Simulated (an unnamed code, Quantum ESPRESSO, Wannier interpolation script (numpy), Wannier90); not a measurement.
## honeycomb Pb sheet capped with H on both sides: intrinsic spin Hall effect

Aim: the intrinsic spin Hall conductivity of honeycomb Pb sheet capped with H on both sides and its change with filling.

Calculated with the unnamed code; PBE, plane waves, spinors with spin–orbit coupling; Wannier interpolation.

**1. The starting structure**

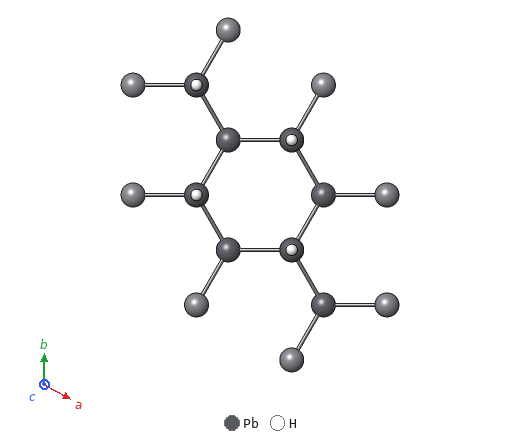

The starting structure, seen from above (lead dark grey, hydrogen white). 2×2×1 cells are drawn. Some periodic images of atoms are drawn too.

The cell holds 4 atoms: 2 Pb and 2 H. Cell: a = 5.282 Å, b = 5.282 Å, c = 17.040 Å, α = 90.0°, β = 90.0°, γ = 120.0°. own sheet built from covalent radii, 13 A of vacuum; start for a relaxation. Vacuum lies along c.

 

**2. Coarse relaxation**

The built sheet is only a guess, so atoms and in-plane cell are relaxed first, cheaply: no spin–orbit coupling and a coarse mesh. The height of the cell is held.

input.yaml

```yaml
crystal:
  lattice:
    - [5.281864, 0.0, 0.0]
    - [-2.640932, 4.574229, 0.0]
    - [0.0, 0.0, 17.04]
  atoms:
    - { symbol: Pb, position: [0.33333333, 0.66666667, 0.51467136] }
    - { symbol: Pb, position: [0.66666667, 0.33333333, 0.48532864] }
    - { symbol: H, position: [0.33333333, 0.66666667, 0.6185446] }
    - { symbol: H, position: [0.66666667, 0.33333333, 0.3814554] }
kpoints:
  mp_grid: { grid: [4, 4, 1] }
scf:
  occupations: { method: fermi_dirac, width: 0.05 }
  max_iter: 100
hamiltonian:
  xc: pbe
relax:
  adjacent_minimum: "off"
  f_tol: 0.05
  max_steps: 40
  cell: { fix: [c, alpha, beta] }
```

Command:

```console
$ dft run input.yaml --threads 4 --pin off --max-ram 10240MiB --backend cpu --events-out ev --progress --plain --runs-dir out
```

Numbers of over 12 decimals in the logs are rounded to 6 here.

The program printed:

```text
Engine: dft, aarch64-unknown-linux-gnu
Pseudopotentials: kind: paw
Pseudopotential: Pb, paw, valence charge 14, recommended cutoff 420 eV (normal), Pb.paw
Pseudopotential: H, paw, valence charge 1, recommended cutoff 420 eV (normal), H.paw
Functional definition: PBE
  parameter kappa = 0.804
  parameter beta = 0.066725
  exchange = pbe_x(kappa = kappa, mu = beta*pi^2/3)
[...]
cell:  # Å, volume = 380.3842 Å³
    - [5.077046, 0.0, 0.0]
    - [-2.538523, 4.396851, 0.0]
    - [0.0, 0.0, 17.04]
  atoms:
    - { symbol: Pb, position: [0.333333, 0.666667, 0.522426] }
    - { symbol: Pb, position: [0.666667, 0.333333, 0.477574] }
    - { symbol: H, position: [0.333333, 0.666667, 0.629250] }
    - { symbol: H, position: [0.666667, 0.333333, 0.370750] }
[key lines of the parts left out:]
SCF converged after 6 iterations
Free energy (F): -23842.658278 eV
Fermi energy:    -2.419803 eV
P = ⅓ Tr σ = -0.0031 GPa (-0.031 kbar)
```

The job ended after 3.2 s (4 threads of Arm Neoverse V2, shared host; peak memory 0.54 GiB).

The steps of the relaxation:

```
step  energy less that of the first step (eV)  largest force component (eV/Å)  pressure (GPa)  volume (Å³)
   1                                   0.0000                          0.6542            0.09       411.69
   2                                  -0.0884                          0.0918           -0.36       405.26
   3                                  -0.1063                          0.0753           -0.26       399.47
   4                                  -0.1269                          0.1321           -0.02       383.26
   5                                  -0.1296                          0.0392            0.00       380.38
  6*                                  -0.1277                          0.0388            0.00       380.38
```

Relaxation steps marked * repeat the geometry before them on a plane-wave basis chosen anew for their cell, so energy and pressure can jump there.

Forces are held to the 12 operations that the run works with; a distortion that breaks them can't arise in this run.

```
cell as run  before  after  change
      a (Å)   5.282  5.077  -3.9 %
      b (Å)   5.282  5.077  -3.9 %
```

The atoms that moved most (Å, along periodic axes as changes of fractional coordinates times the final cell, across vacuum about the mean position):

```
atom     dx     dy      dz  length
  H4  0.000  0.000  -0.182   0.182
  H3  0.000  0.000   0.182   0.182
 Pb1  0.000  0.000   0.132   0.132
 Pb2  0.000  0.000  -0.132   0.132
```

Final coordinates:

```xyz
4
Lattice="5.0770 0.0000 0.0000 -2.5385 4.3969 0.0000 0.0000 0.0000 17.0400" Properties=species:S:1:pos:R:3
Pb    0.0000    2.9312    8.9021
Pb    2.5385    1.4656    8.1379
H     0.0000    2.9312   10.7224
H     2.5385    1.4656    6.3176
```

**3. Relaxation**

A finer mesh and a tighter force limit carry the relaxation on; a new start also renews the basis for the changed cell.

input.yaml

```yaml
crystal:
  lattice:
    - [5.0770461332, 0.0, 0.0]
    - [-2.5385230666, 4.3968509275, 0.0]
    - [0.0, 0.0, 17.04]
  atoms:
    - { symbol: Pb, position: [0.3333333333, 0.6666666667, 0.5224259926] }
    - { symbol: Pb, position: [0.6666666667, 0.3333333333, 0.4775740074] }
    - { symbol: H, position: [0.3333333333, 0.6666666667, 0.6292499231] }
    - { symbol: H, position: [0.6666666667, 0.3333333333, 0.3707500769] }
kpoints:
  mp_grid: { grid: [6, 6, 1] }
scf:
  occupations: { method: fermi_dirac, width: 0.05 }
  max_iter: 100
hamiltonian:
  xc: pbe
relax:
  adjacent_minimum: "off"
  f_tol: 0.01
  max_steps: 60
  cell: { fix: [c, alpha, beta] }
```

The program printed:

```text
[...]
Crystal: 4 atoms, lattice volume = 380.384 Å³
Basis set: ecut = 420 eV, 7455 PW (Γ), exchange–correlation on 72×72×240 points (8 copies of the dense FFT grid, shifted against one another)
Bands: 19, of which v1, the nominal top of the filled ones, is band 15 counted from 1 (14 counted from 0)
Symmetry: 12 space group operations
[...]
k-points: 7 of 36
[...]
--- Relaxed structure (5 steps of the walk, 4 accepted, 1 SCFs on fresh bases) ---
[...]
cell:  # Å, volume = 375.3426 Å³
    - [5.043288, 0.0, 0]
    - [-2.521644, 4.367616, 0]
    - [0, 0, 17.04]
  atoms:
    - { symbol: Pb, position: [0.333333, 0.666667, 0.523494] }
    - { symbol: Pb, position: [0.666667, 0.333333, 0.476506] }
    - { symbol: H, position: [0.333333, 0.666667, 0.630132] }
    - { symbol: H, position: [0.666667, 0.333333, 0.369868] }
[key lines of the parts left out:]
SCF converged after 5 iterations
Free energy (F): -23842.709771 eV
Fermi energy:    -2.333406 eV
P = ⅓ Tr σ = -0.0023 GPa (-0.023 kbar)
```

It took 4.2 s on 4 threads; peak memory 0.59 GiB.

Step by step:

```
step  energy less that of the first step (eV)  largest force component (eV/Å)  pressure (GPa)  volume (Å³)
   1                                   0.0000                          0.0569           -0.05       380.38
   2                                   0.0304                          0.4066           -0.21       377.29
   3                                  -0.0015                          0.0026           -0.04       378.46
   4                                  -0.0022                          0.0125           -0.02       376.29
   5                                  -0.0024                          0.0046            0.00       375.34
  6*                                  -0.0020                          0.0047            0.00       375.34
```

Relaxation steps marked * repeat the geometry before them on a plane-wave basis chosen anew for their cell, so energy and pressure can jump there. Relaxation step 2 was tried and not accepted.

Forces are held to the 12 operations that the run works with; a distortion that breaks them can't arise in this run.

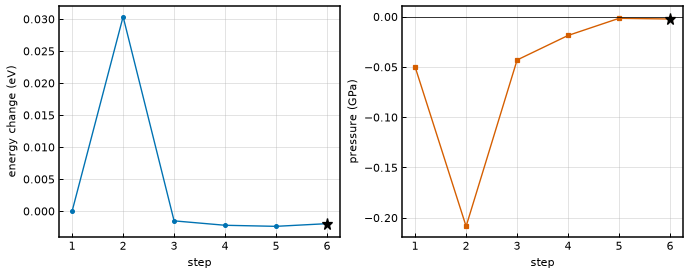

Energy and pressure along the relaxation. Stars mark steps on a basis chosen anew.

```
cell as run  before  after  change
      a (Å)   5.077  5.043  -0.7 %
      b (Å)   5.077  5.043  -0.7 %
```

The atoms that moved most (Å, along periodic axes as changes of fractional coordinates times the final cell, across vacuum about the mean position):

```
atom     dx     dy      dz  length
 Pb2  0.000  0.000  -0.018   0.018
 Pb1  0.000  0.000   0.018   0.018
  H3  0.000  0.000   0.015   0.015
  H4  0.000  0.000  -0.015   0.015
```

**4. The state with spin–orbit coupling**

Without spin–orbit coupling the spin Hall conductivity of a non-magnetic crystal vanishes, so the run uses two-component states. It also sets the energy scale for the windows of the Wannier step. A path through the zone is solved too, as a test for the model.

input.yaml

```yaml
crystal:
  lattice:
    - [5.0432883731, 0.0, 0.0]
    - [-2.5216441865, 4.3676158497, 0.0]
    - [0.0, 0.0, 17.04]
  atoms:
    - { symbol: Pb, position: [0.3333333333, 0.6666666667, 0.523494408] }
    - { symbol: Pb, position: [0.6666666667, 0.3333333333, 0.476505592] }
    - { symbol: H, position: [0.3333333333, 0.6666666667, 0.6301319028] }
    - { symbol: H, position: [0.6666666667, 0.3333333333, 0.3698680972] }
kpoints:
  mp_grid: { grid: [5, 5, 1] }
  band_path:
    path:
      - [0.0, 0.0, 0.0]
      - [0.5, 0.0, 0.0]
      - [0.3333333333, 0.3333333333, 0.0]
      - [0.0, 0.0, 0.0]
    npoints: 15
scf:
  occupations: { method: fermi_dirac, width: 0.05 }
  n_extra_bands: 12
  max_iter: 120
hamiltonian:
  xc: pbe
magnetization:
  noncollinear: true
  spin_orbit: true
output:
  write_bands: true
  eigenvalues: true
checkpoint:
  write: ck
```

The program printed:

```text
[...]
non-collinear run that drives no moment, with spin-orbit: no starting moment large enough to seed its density (crystal.atoms[].spin), no starting occupations that ask for one, no magnetisation constraint and no magnetic field, so the semilocal B_xc is pinned to zero
Crystal: 4 atoms, lattice volume = 375.343 Å³
Basis set: ecut = 420 eV, 7383 PW (Γ)
Bands: 42, of which v1, the nominal top of the filled ones, is band 30 counted from 1 (29 counted from 0)
Symmetry: 12 space group operations + 12 with time reversal
[...]
k-points: 5 of 25
Projection manifold: j_resolved (fully-relativistic pseudo-atomic orbitals)
[...]
SCF iter   1: F=—  HF=-23920.691224 eV  |F-HF|=—  |Δ(HF+E_count)|=         —  Δρ=2.11e-2  dr2=1.89e0  dr2_m=0.00e0 (ungated)  ethr=3.10e-3  |M|=0.00e0 ∫|m|=0.00e0 μB  |m|>n=0.0e0 m-floor=0.0e0 τ_xc=0.0e0  β_m=0.30  ⟨swp⟩=11.8  Hψ=721  notcnv=0  defer=6
[...]
spin=Noncollinear: Resta preconditioning applied to the charge; magnetization (m_x, m_y, m_z) channels mix plain (no charge-response kernel on spin).
SCF iter   2: F=—  HF=-23920.278537 eV  |F-HF|=—  |Δ(HF+E_count)|=   4.13e-1  Δρ=1.17e-2  dr2=5.53e-1  dr2_m=0.00e0 (ungated)  ethr=3.10e-3  |M|=0.00e0 ∫|m|=0.00e0 μB  |m|>n=0.0e0 m-floor=0.0e0 τ_xc=0.0e0  β_m=0.47  ⟨swp⟩=3.0  Hψ=166  notcnv=0  defer=24
[...]
SCF iter   7: F=-23920.135060 eV  HF=-23920.135060 eV  |F-HF|=3.50e-8  |Δ(HF+E_count)|=   1.67e-7  Δρ=4.02e-6  dr2=8.27e-8  dr2_m=0.00e0 (ungated)  ethr=3.33e-10  |M|=0.00e0 ∫|m|=0.00e0 μB  |m|>n=0.0e0 m-floor=0.0e0 τ_xc=0.0e0  ⟨swp⟩=18.0  Hψ=698  notcnv=0
SCF 1 converged in 7 iterations: F = -23920.135060 eV  dr2 = 8.27e-8
[...]
NSCF: frozen V_eff on 46 k-points
SCF converged after 7 iterations
Magnetization: |M| = 0.0000 μB,  M = (+0.0000, +0.0000, +0.0000) μB
Absolute magnetization: 0.0000 μB (∫|m|)
  site 0: m = (+0.0000, +0.0000, +0.0000) μB, |m| = 0.0000 μB  (R = 0.75 Å)
  site 1: m = (+0.0000, +0.0000, +0.0000) μB, |m| = 0.0000 μB  (R = 0.75 Å)
  site 2: m = (+0.0000, +0.0000, +0.0000) μB, |m| = 0.0000 μB  (R = 0.75 Å)
  site 3: m = (+0.0000, +0.0000, +0.0000) μB, |m| = 0.0000 μB  (R = 0.75 Å)
Free energy (F): -23920.135060 eV
[...]
Internal energy: -23920.135057 eV  (E = F + TS)
E sigma→0 (E₀):  -23920.135058 eV
Entropy (-TS):   -0.000003 eV (-0.001 meV/atom)
Fermi energy:    -2.195127 eV
[...]
--- Band table (eV; the first three rows and the last of 5) ---
  k-point 0: bands = [... 26 lower, -3.6398, -3.6398, -2.8409, -2.8409, -1.6679, -1.6679, 0.3959, 0.3959, ... 8 higher]
  k-point 1: bands = [... 26 lower, -4.3325, -4.3325, -2.8094, -2.8094, -1.4367, -1.4367, 0.7500, 0.7500, ... 8 higher]
  k-point 2: bands = [... 26 lower, -4.6448, -4.6448, -3.2502, -3.2502, -1.4555, -1.4555, 1.0721, 1.0721, ... 8 higher]
  k-point 4: bands = [... 26 lower, -4.7825, -4.7825, -3.9400, -3.9400, -0.2799, -0.2799, 1.0971, 1.0971, ... 8 higher]
```

It took 21 s on 4 threads; peak memory 1.4 GiB.

The column dr2 measures how far the density is from self-consistency, as an energy; F and HF (Harris–Foulkes) agree once it is small.

This step gave:

```yaml
fermi_energy: -2.195 eV
gap_the_smaller_of_mesh_and_path: 1.026 eV
```

The run, held to time reversal, converged; its Fermi energy lies at -2.20 eV on this program's zero.

**5. Topological invariants**

The run restarts from the converged density, follows the filled states over planes of the zone, and reads parities where the symmetry of the state allows it.

input.yaml, the sections that differ from step 4:

```yaml
kpoints:
  mp_grid: { grid: [5, 5, 1] }
checkpoint:
  read: ck
output:
  topological_invariants: true
# crystal, scf, hamiltonian, magnetization: as in step 4
```

The program printed:

```text
[...]
Crystal: 4 atoms, lattice volume = 375.343 Å³
Basis set: ecut = 420 eV, 7383 PW (Γ)
Bands: 42, of which v1, the nominal top of the filled ones, is band 30 counted from 1 (29 counted from 0)
Symmetry: 12 space group operations + 12 with time reversal
[...]
k-points: 5 of 25
[...]
--- Topological invariants of the lowest 30 bands, as many as the electrons (of this functional, at the state reached) ---
  two sampled axes: the sheet's index is ν = 1
  bands 30 and 31 are separated throughout the plane, as estimated from the states at the SCF's k-points
  smallest direct gap kept (no minimum is searched for): 1.0791 eV, known to 6.3e-4 eV, at k = (0.0073, 0.9000, 0.0000) in reciprocal vectors
  plane       ν
  k3 = 0      1
[key lines of the parts left out:]
Converged-ψ floor refinement (derivative, response, wavefunction or occupation consumer): ⟨swp⟩=9.2  Hψ=1042  notcnv=0
SCF converged after 3 iterations
Magnetization: |M| = 0.0000 μB,  M = (+0.0000, +0.0000, +0.0000) μB
Free energy (F): -23920.135060 eV
Fermi energy:    -2.195091 eV
```

Wall time 15 s (4 threads); peak memory 1.2 GiB.

Planes of the zone:

```
normal   place  result
    b3  centre   ν = 1
```

Odd-parity filled bands at the time-reversal-invariant points:

```
              k  odd bands
(0.0, 0.0, 0.0)         14
(0.0, 0.5, 0.0)         16
(0.5, 0.0, 0.0)         16
(0.5, 0.5, 0.0)         16
```

The Z₂ index is 1: the filled bands are those of a quantum spin Hall system, with protected edge states across the direct gap.

(Continued in part 2 of 2.)

[Logs and program files are shortened in this print: banners, set-up blocks, solver, clock and traceback lines can be left out without a mark of their own.]

[Logs are printed without paths, hosts, clocks, repeated set-up lines and the standing remarks that a program may print on its own settings, such as how far it seeks lower states.]

[Hosts, paths, dates, database ids (printed as entryN), source tags and the programs' standing remarks are cut or masked in the printed files.]

[Where a cell is said to come from a database of computed structures, the database is the Materials Project.]

[Lattice constants of own cells that a recipe calls measured were typed without a cited source.]

[This study's Quantum ESPRESSO runs used version 7.5.]
